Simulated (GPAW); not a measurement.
# CsPbCl₃: crystal density minus free atoms

CsPbCl₃ in the cubic space group Pm3̄m; a = 5.704 Å. The map shows the electron density less that of free, spherical, neutral atoms set at the same places, in a plane through a Pb atom and its nearest Cl neighbour. It comes from a PBE density from GPAW (a 450 eV cutoff and 4 × 4 × 4 k-points). The geometry is the one relaxed with PBE. Orange marks more electrons than in the free atoms, purple fewer; grey discs hide the 0.65 Å about each nucleus in or near the plane.

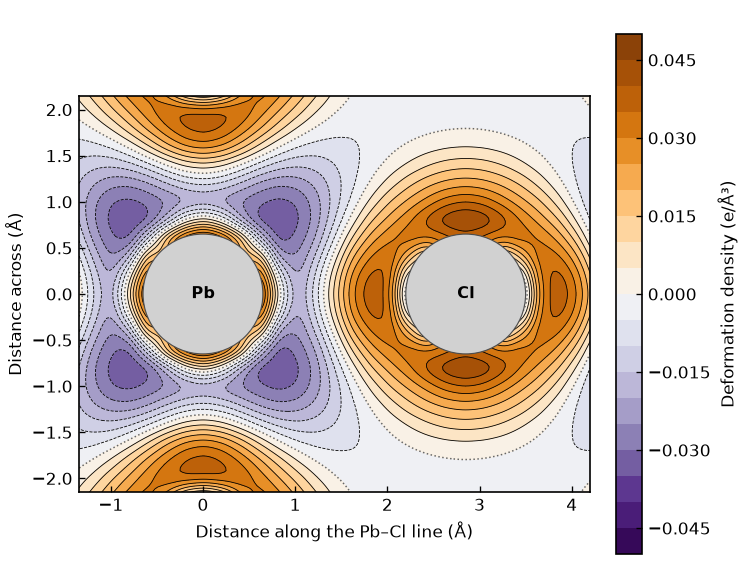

Pb and Cl are 2.85 Å apart. Halfway between them the deformation density is 0.011 e/Å³. Summed over the region nearest to each atom, the charges are Cl −0.22 e, Cs +0.22 e and Pb +0.43 e (positive: electrons lost). Charges counted in this way are much smaller than oxidation numbers. In the whole cell, more than half an ångström from the nuclei, the deformation density runs from −0.038 to 0.051 e/Å³.

Values given without a source come from calculations.

Cost of the run (GPAW, SCF and density, PBE, CsPbCl3, 5 atoms, k-mesh 4×4×4, cutoff 450 eV): 7.4 s of wall time on 4 MPI ranks of Arm Neoverse V2, shared host.
